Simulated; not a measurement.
Run report: Ge₂H₅BrOF₂, nudged elastic band (part 1 of 2)

Ge₂H₅BrOF₂, computed with RKS PBE/def2-SVP.

It belongs to a series of runs on one base structure; here: band between the two ends. Figures and captions count atoms from 1; the log counts them from 0 in places.

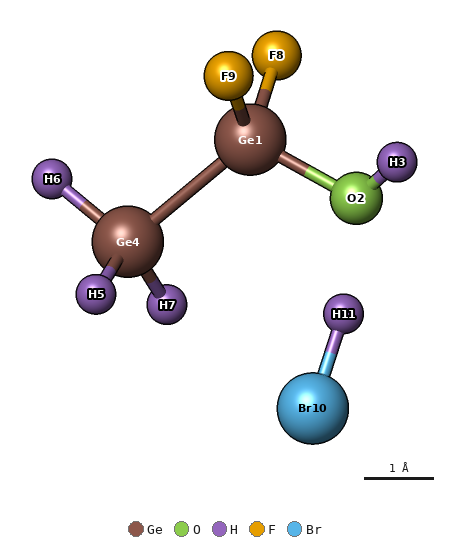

Figure 1. The structure as given in the input (ball-and-stick view, seen at a tilt; atoms are numbered from 1 in the order of the input). Sticks mark near contacts. Bond lengths as drawn: Br–H 1.47 Å, F–Ge 1.75 Å, Ge–Ge 2.44 Å, Ge–H 1.54 to 1.55 Å, Ge–O 1.81 Å and H–O 0.98 Å.

## Key numbers

```tsv
quantity	value
outcome	converged
highest image above the start	0.224 eV
highest image above the end	0.715 eV
hardware	4 threads of Arm Neoverse V1, 24 GiB of memory available, shared host
wall time	6.5 min (CPU time 25 min)
peak memory	0.3 GiB
```

## Notes

Whether the highest image is a saddle point, and of what order, was not checked.

## Input
```yaml
crystal:
  periodic: [false, false, false]
  atoms:
    - { symbol: Ge, position_ang: [-0.041631, 0.198122, -0.072265] }
    - { symbol: O, position_ang: [-0.208685, -0.373046, 1.63544] }
    - { symbol: H, position_ang: [-1.134969, -0.596248, 1.858971] }
    - { symbol: Ge, position_ang: [2.231761, 0.008961, -0.930291] }
    - { symbol: H, position_ang: [2.504118, -1.483982, -1.19055] }
    - { symbol: H, position_ang: [2.249048, 0.833171, -2.238343] }
    - { symbol: H, position_ang: [3.171077, 0.61338, 0.131197] }
    - { symbol: F, position_ang: [-0.665931, 1.836287, -0.090123] }
    - { symbol: F, position_ang: [-1.258308, -0.700451, -0.961359] }
    - { symbol: Br, position_ang: [2.231307, -2.328902, 2.309767] }
    - { symbol: H, position_ang: [1.042712, -1.471893, 2.144855] }
basis:
  gaussian: { orbitals: def2-SVP }
hamiltonian:
  xc: pbe
neb:
  order_check: false
  images: 7
  f_tol: 0.05
  max_iterations: 60
  final_atoms:
    - { symbol: Ge, position_ang: [0.07738559, -1.05386029, -0.15266827] }
    - { symbol: O, position_ang: [0.98598807, 0.63372315, 1.90046114] }
    - { symbol: H, position_ang: [0.04939474, 0.89581978, 1.77547389] }
    - { symbol: Ge, position_ang: [2.15722149, 0.00633383, -0.85734784] }
    - { symbol: H, position_ang: [2.4965215, -0.53087636, -2.27215874] }
    - { symbol: H, position_ang: [1.90205483, 1.52766608, -0.89589984] }
    - { symbol: H, position_ang: [3.24919119, -0.38647172, 0.15661062] }
    - { symbol: F, position_ang: [-1.19332713, 0.07349172, 0.35825715] }
    - { symbol: F, position_ang: [-0.73257743, -1.85764133, -1.48819529] }
    - { symbol: Br, position_ang: [0.20397688, -2.68479474, 1.51505634] }
    - { symbol: H, position_ang: [0.92466926, -0.08799113, 2.55770984] }
  initial_path:
    images:
      - { positions_ang: [[-0.041631, 0.198122, -0.072265], [-0.208685, -0.373046, 1.63544], [-1.134969, -0.596248, 1.858971], [2.231761, 0.008961, -0.930291], [2.504118, -1.483982, -1.19055], [2.249048, 0.833171, -2.238343], [3.171077, 0.61338, 0.131197], [-0.665931, 1.836287, -0.090123], [-1.258308, -0.700451, -0.961359], [2.231307, -2.328902, 2.309767], [1.042712, -1.471893, 2.144855]] }
      - { positions_ang: [[-0.02903725, 0.1573163, -0.05026193], [-0.15669439, -0.30163901, 1.75962863], [-1.08075167, -0.53870599, 2.0066413], [2.24253605, 0.01351168, -0.89149458], [2.55973277, -1.47106436, -1.15209594], [2.27828359, 0.83472823, -2.20176773], [3.17768339, 0.6273845, 0.17141222], [-0.6863265, 1.74077255, -0.18407878], [-1.14676789, -0.84589473, -0.87711549], [2.014303, -2.29254662, 1.91893198], [0.9475379, -1.38846354, 2.09749933]] }
      - { positions_ang: [[-0.0164435, 0.1165106, -0.02825886], [-0.10470379, -0.23023202, 1.88381726], [-1.02653434, -0.48116398, 2.1543116], [2.2533111, 0.01806236, -0.85269816], [2.61534755, -1.45814672, -1.11364188], [2.30751918, 0.83628546, -2.16519247], [3.18428977, 0.64138899, 0.21162743], [-0.70672199, 1.64525811, -0.27803455], [-1.03522779, -0.99133846, -0.79287198], [1.79729899, -2.25619124, 1.52809695], [0.85236381, -1.30503409, 2.05014366]] }
      - { positions_ang: [[-0.00384975, 0.07570489, -0.00625579], [-0.05271318, -0.15882503, 2.00800589], [-0.97231702, -0.42362198, 2.30198189], [2.26408616, 0.02261304, -0.81390174], [2.67096232, -1.44522909, -1.07518782], [2.33675476, 0.83784269, -2.1286172], [3.19089616, 0.65539349, 0.25184265], [-0.72711749, 1.54974366, -0.37199033], [-0.92368768, -1.13678219, -0.70862848], [1.58029499, -2.21983586, 1.13726193], [0.75718971, -1.22160463, 2.00278799]] }
      - { positions_ang: [[0.008744, 0.03489919, 0.01574728], [-0.00072257, -0.08741804, 2.13219451], [-0.91809969, -0.36607997, 2.44965219], [2.27486121, 0.02716372, -0.77510532], [2.7265771, -1.43231145, -1.03673375], [2.36599035, 0.83939992, -2.09204193], [3.19750255, 0.66939799, 0.29205786], [-0.74751298, 1.45422921, -0.4659461], [-0.81214757, -1.28222593, -0.62438497], [1.36329099, -2.18348048, 0.7464269], [0.66201562, -1.13817517, 1.95543232]] }
      - { positions_ang: [[0.0259044, -0.23729068, -0.02635661], [0.24595509, 0.09286726, 2.07426117], [-0.67622608, -0.05060503, 2.28110762], [2.24545128, 0.02195625, -0.79566595], [2.6690632, -1.20695268, -1.34559], [2.25000647, 1.01146646, -1.79300641], [3.21042471, 0.40543056, 0.25819605], [-0.85896652, 1.10904484, -0.25989529], [-0.79225504, -1.42607978, -0.84033755], [1.07346246, -2.30880904, 0.93858426], [0.72767903, -0.87562916, 2.1060017]] }
      - { positions_ang: [[0.0430648, -0.50948055, -0.0684605], [0.49263275, 0.27315256, 2.01632783], [-0.43435247, 0.26486991, 2.11256304], [2.21604135, 0.01674878, -0.81622658], [2.6115493, -0.98159391, -1.65444625], [2.13402259, 1.183533, -1.49397088], [3.22334687, 0.14146314, 0.22433424], [-0.97042006, 0.76386047, -0.05384448], [-0.7723625, -1.56993363, -1.05629013], [0.78363393, -2.43413761, 1.13074162], [0.79334244, -0.61308315, 2.25657108]] }
      - { positions_ang: [[0.0602252, -0.78167042, -0.11056438], [0.73931041, 0.45343785, 1.95839449], [-0.19247886, 0.58034484, 1.94401847], [2.18663142, 0.0115413, -0.83678721], [2.5540354, -0.75623513, -1.96330249], [2.01803871, 1.35559954, -1.19493536], [3.23626903, -0.12250429, 0.19047243], [-1.0818736, 0.4186761, 0.15220633], [-0.75246997, -1.71378748, -1.27224271], [0.49380541, -2.55946618, 1.32289898], [0.85900585, -0.35053714, 2.40714046]] }
      - { positions_ang: [[0.07738559, -1.05386029, -0.15266827], [0.98598807, 0.63372315, 1.90046114], [0.04939474, 0.89581978, 1.77547389], [2.15722149, 0.00633383, -0.85734784], [2.4965215, -0.53087636, -2.27215874], [1.90205483, 1.52766608, -0.89589984], [3.24919119, -0.38647172, 0.15661062], [-1.19332713, 0.07349172, 0.35825715], [-0.73257743, -1.85764133, -1.48819529], [0.20397688, -2.68479474, 1.51505634], [0.92466926, -0.08799113, 2.55770984]] }
```

Launch command:
```bash
dft run input.yaml --threads 4 --pin off --max-ram 5120MiB --backend cpu --events-out ev --progress --plain --runs-dir out
```

## Output
```
Engine: dft, aarch64-unknown-linux-gnu
Functional definition: PBE
  parameter kappa = 0.804
  parameter beta = 0.06672455060314922
  exchange = pbe_x(kappa = kappa, mu = beta*pi^2/3)
  correlation = pbe_c(beta = beta)
1776 factors; their error is unknown
mean field evaluation 1: about -190576.2484 eV, gradient 7.4e1 eV
mean field evaluation 2: about -190532.4834 eV, gradient 1.7e2 eV
mean field evaluation 4: about -190584.2362 eV, gradient 1.6e1 eV
mean field evaluation 8: about -190584.6748 eV, gradient 2.9e-1 eV
mean field evaluation 16: about -190584.5335 eV, gradient 5.5e-4 eV
mean field -190584.53349285 eV, -7003.8524230257 hartree, gradient 5.7e-5 eV, S^2 0.000000; 0 other end points of the search recorded, 0 dependent functions left out
the calculation of the forces begins
reference -190584.53353376 eV, -7003.8524245292 hartree; 65, 65 occupied and 98, 98 virtual orbitals, 1776 factors
1776 factors; their error is unknown
mean field evaluation 32: about -190585.0244 eV, gradient 2.1e-2 eV
mean field -190585.02438243 eV, -7003.8704628849 hartree, gradient 3.8e-5 eV, S^2 0.000000; 0 other end points of the search recorded, 0 dependent functions left out
[... from here on the field's lines of each further geometry are left out, up to the last ...]
NEB iter   1: max|band force component| = 5.649e0 eV/Å  barrier→ = 2.0722 eV  barrier← = 2.5631 eV  Δτ_max = 0.2000 Å  (259 SCF iters)
NEB iter   2: max|band force component| = 2.191e0 eV/Å  barrier→ = 1.1713 eV  barrier← = 1.6622 eV  Δτ_max = 0.1999 Å  (238 SCF iters)
NEB iter   3: max|band force component| = 1.349e0 eV/Å  barrier→ = 0.6110 eV  barrier← = 1.1019 eV  Δτ_max = 0.2000 Å  (224 SCF iters)
NEB iter   4: max|band force component| = 1.049e0 eV/Å  barrier→ = 0.3284 eV  barrier← = 0.8193 eV  Δτ_max = 0.2000 Å  (221 SCF iters)
NEB iter   5: max|band force component| = 6.672e-1 eV/Å  barrier→ = 0.3444 eV  barrier← = 0.8353 eV  Δτ_max = 0.1987 Å  (219 SCF iters)
NEB iter   6: max|band force component| = 7.741e-1 eV/Å  barrier→ = 0.3216 eV  barrier← = 0.8125 eV  Δτ_max = 0.1005 Å  (208 SCF iters)
NEB iter   7: max|band force component| = 2.985e-1 eV/Å  barrier→ = 0.2982 eV  barrier← = 0.7891 eV  CI = image 3  Δτ_max = 0.1600 Å  (202 SCF iters)
NEB iter   8: max|band force component| = 5.364e-1 eV/Å  barrier→ = 0.2701 eV  barrier← = 0.7610 eV  CI = image 3  Δτ_max = 0.0812 Å  (199 SCF iters)
NEB iter   9: max|band force component| = 3.279e-1 eV/Å  barrier→ = 0.2507 eV  barrier← = 0.7416 eV  CI = image 3  Δτ_max = 0.1581 Å  (195 SCF iters)
NEB iter  10: max|band force component| = 3.087e-1 eV/Å  barrier→ = 0.2336 eV  barrier← = 0.7245 eV  CI = image 3  Δτ_max = 0.1638 Å  (200 SCF iters)
NEB iter  11: max|band force component| = 3.255e-1 eV/Å  barrier→ = 0.2308 eV  barrier← = 0.7217 eV  CI = image 3  Δτ_max = 0.0809 Å  (200 SCF iters)
NEB iter  12: max|band force component| = 2.740e-1 eV/Å  barrier→ = 0.2260 eV  barrier← = 0.7169 eV  CI = image 3  Δτ_max = 0.0806 Å  (199 SCF iters)
NEB iter  13: max|band force component| = 1.357e-1 eV/Å  barrier→ = 0.2252 eV  barrier← = 0.7161 eV  CI = image 3  Δτ_max = 0.0551 Å  (194 SCF iters)
NEB iter  14: max|band force component| = 1.092e-1 eV/Å  barrier→ = 0.2245 eV  barrier← = 0.7154 eV  CI = image 3  Δτ_max = 0.1636 Å  (193 SCF iters)
NEB iter  15: max|band force component| = 3.457e-1 eV/Å  barrier→ = 0.2243 eV  barrier← = 0.7152 eV  CI = image 3  Δτ_max = 0.0796 Å  (197 SCF iters)
NEB iter  16: max|band force component| = 1.374e-1 eV/Å  barrier→ = 0.2242 eV  barrier← = 0.7151 eV  CI = image 3  Δτ_max = 0.0215 Å  (198 SCF iters)
NEB iter  17: max|band force component| = 8.132e-2 eV/Å  barrier→ = 0.2242 eV  barrier← = 0.7151 eV  CI = image 3  Δτ_max = 0.1615 Å  (188 SCF iters)
NEB iter  18: max|band force component| = 2.494e-1 eV/Å  barrier→ = 0.2242 eV  barrier← = 0.7151 eV  CI = image 3  Δτ_max = 0.0741 Å  (182 SCF iters)
NEB iter  19: max|band force component| = 8.473e-2 eV/Å  barrier→ = 0.2242 eV  barrier← = 0.7151 eV  CI = image 3  Δτ_max = 0.0804 Å  (183 SCF iters)
NEB iter  20: max|band force component| = 1.200e-1 eV/Å  barrier→ = 0.2242 eV  barrier← = 0.7151 eV  CI = image 3  Δτ_max = 0.0285 Å  (177 SCF iters)
the calculation of the forces begins
reference -190584.98414775 eV, -7003.8689842879 hartree; 65, 65 occupied and 98, 98 virtual orbitals, 1776 factors
1776 factors; their error is unknown
mean field evaluation 1184: about -190584.3093 eV, gradient 4.8e-2 eV
mean field -190584.30928719 eV, -7003.8441836195 hartree, gradient 3.6e-5 eV, S^2 0.000000; 1 other end points of the search recorded, 0 dependent functions left out
the calculation of the forces begins
reference -190584.30932650 eV, -7003.8441850641 hartree; 65, 65 occupied and 98, 98 virtual orbitals, 1776 factors
NEB iter  21: max|band force component| = 4.161e-2 eV/Å  barrier→ = 0.2242 eV  barrier← = 0.7151 eV  CI = image 3  Δτ_max = 0.0000 Å  (382 SCF iters)
```
